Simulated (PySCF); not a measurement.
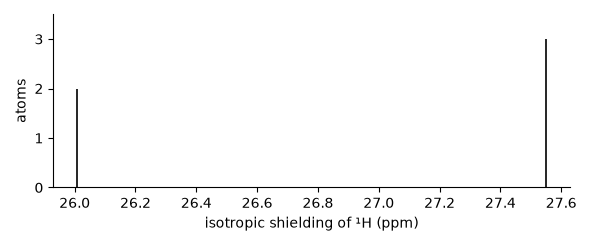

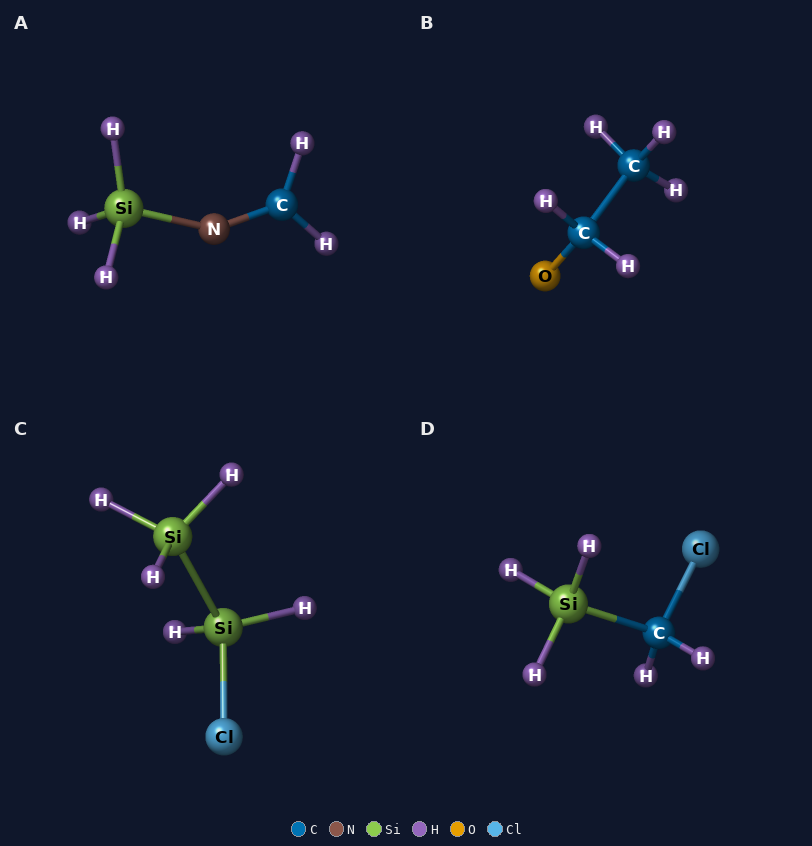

The sticks are computed shieldings of one of the molecules, for one fixed geometry (PBE0-D3(BJ)/def2-SVP) with near-equal lines merged to their mean. Low shielding means a high chemical shift. Method: GIAO PBE0/pcSseg-1 NMR shielding, non-relativistic, gas phase (PySCF 2.14.0).

Match the spectrum to a structure.

C, `[SiH3][SiH2]Cl`. Its 5 H atoms give lines at 26.01 (2 atoms), 27.55 (3 atoms) ppm.

Run times: 4 timed runs behind this (PBE0/pcSseg-1 NMR shielding; inputs of 8 atoms) needed 3.5 to 6.6 s of wall time each, on one thread (processor not recorded).
